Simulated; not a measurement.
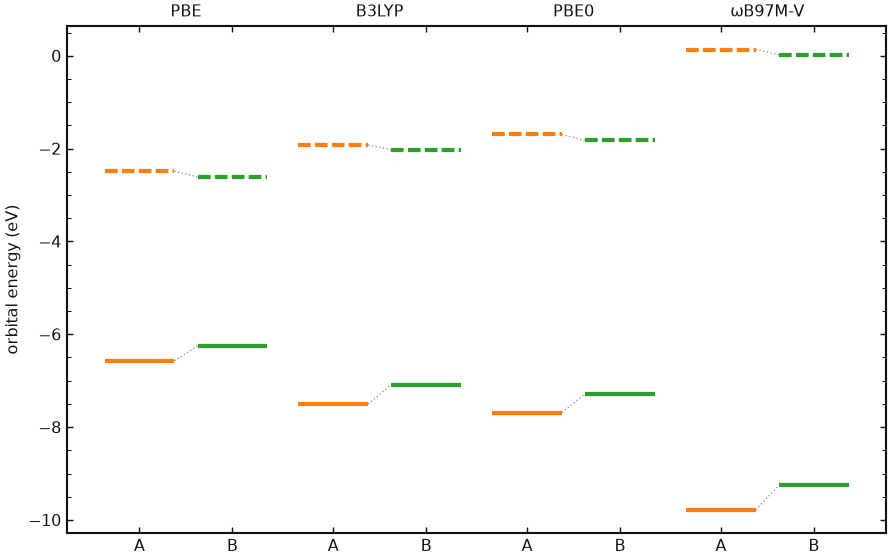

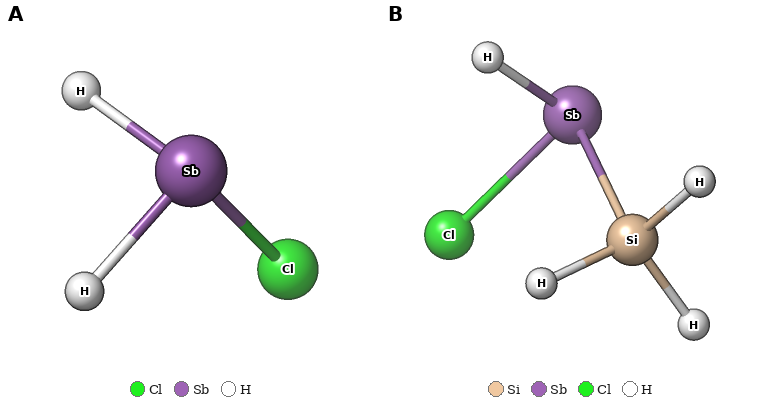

One change: A, SbH₂Cl (SMILES [Cl][SbH2]), becomes B, SiSbH₄Cl (SMILES [SiH3][SbH][Cl]). H on Sb is replaced by SiH₃. HOMO (solid) and LUMO (dashed) computed in def2-TZVPP at PBE0-D4/def2-TZVP geometries, both minima by their frequencies, gas phase. Empty levels above zero depend strongly on the basis.

Question: What does the change do to HOMO and LUMO?

Answer: PBE: the HOMO rises by 0.31 eV, the LUMO falls by 0.12 eV, and the separation goes from 4.08 to 3.65 eV. B3LYP: the HOMO rises by 0.42 eV, the LUMO falls by 0.10 eV, and the separation goes from 5.58 to 5.06 eV. PBE0: the HOMO rises by 0.41 eV, the LUMO falls by 0.13 eV, and the separation goes from 5.99 to 5.46 eV. ωB97M-V: the HOMO rises by 0.53 eV, the LUMO falls by 0.12 eV, and the separation goes from 9.91 to 9.27 eV.

Question: Do the functionals agree on the effect?

Answer: They agree on the direction for both levels; the HOMO shift lies between 0.31 and 0.53 eV and the LUMO shift between −0.13 and −0.10 eV, while the separations themselves differ by up to 5.8 eV between functionals.

Known limits of this run: core potentials past krypton; spin-orbit coupling is left out, and with Sb it can shift these values.
